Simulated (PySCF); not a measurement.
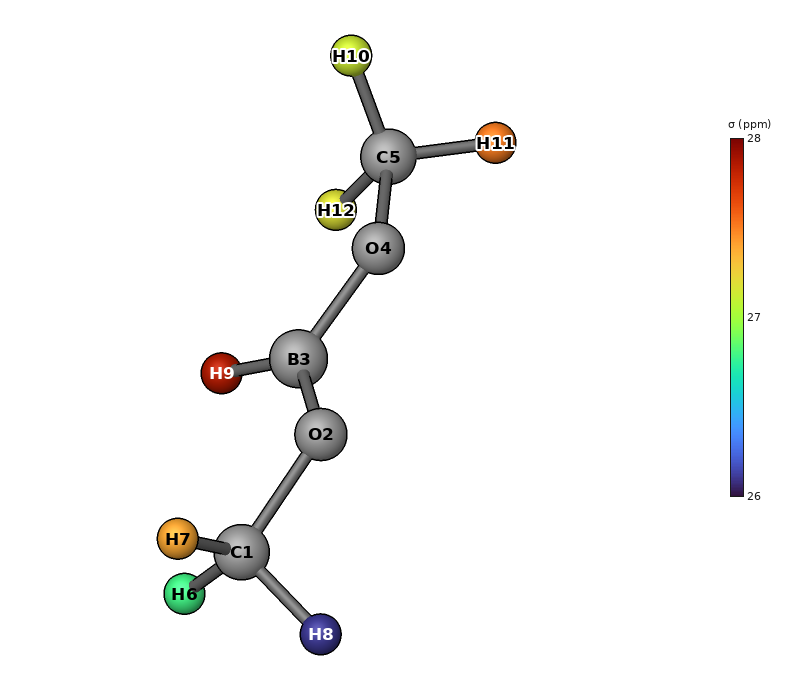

Atoms are coloured by their isotropic NMR shieldings (H only, the others grey). Geometry: a frame of a GFN2-xTB molecular-dynamics simulation, not a minimum. Properties computed with GIAO PBE0/pcSseg-1 NMR shielding, non-relativistic, gas phase (PySCF 2.14.0).

Give the isotropic NMR shieldings of the H atoms atom by atom.

```
atom  σ (ppm)
  H6    26.79
  H7    27.39
  H8    26.11
  H9    27.85
 H10    27.13
 H11    27.50
 H12    27.19
```

The PBE0/pcSseg-1 NMR shielding run behind this (12 atoms in its input) took 20 s on one thread (processor not recorded).
